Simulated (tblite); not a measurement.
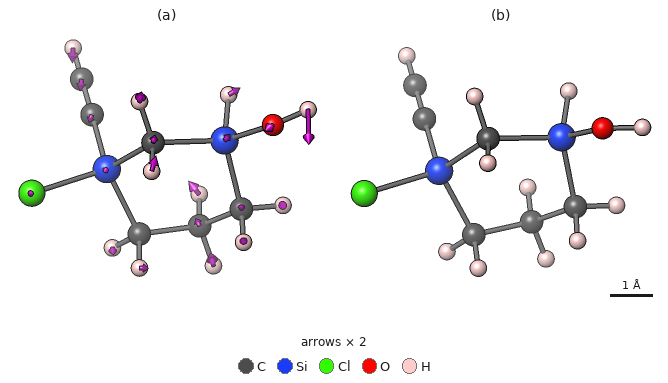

The structure of C$_{6}$H$_{11}$ClOSi$_{2}$ before (left) and after (right) a relaxation, at one scale. The purple arrows give the displacements, 2 times their true length.

Style: ball-and-stick. Shown at a tilt.

These are results of tblite, GFN2-xTB geometry optimisation, gas phase, not measurements. 

> Describe what moved and what it gained.

The atom that moves furthest after the best rigid fit is an H atom (0.53 Å). By element the largest moves are H 0.53 Å, O 0.16 Å, C 0.15 Å, Si 0.12 Å, Cl 0.07 Å. Among the contacts that change: C–Si 1.853 → 1.893 Å, O–Si 1.667 → 1.631 Å, H–Si 1.485 → 1.468 Å, C–C 1.545 → 1.529 Å. Bond angles that change, for instance: O–Si–C 111.7° → 104.7°, O–Si–H 105.2° → 110.5°, Si–O–H 117.1° → 122.0°. Among other motions, torsion angles change about O–Si by about 20°. After 89 geometry steps the energy has fallen by 0.151 eV. Cost: 1.8 s on 1 thread of Arm Neoverse N1, with other jobs on the host.
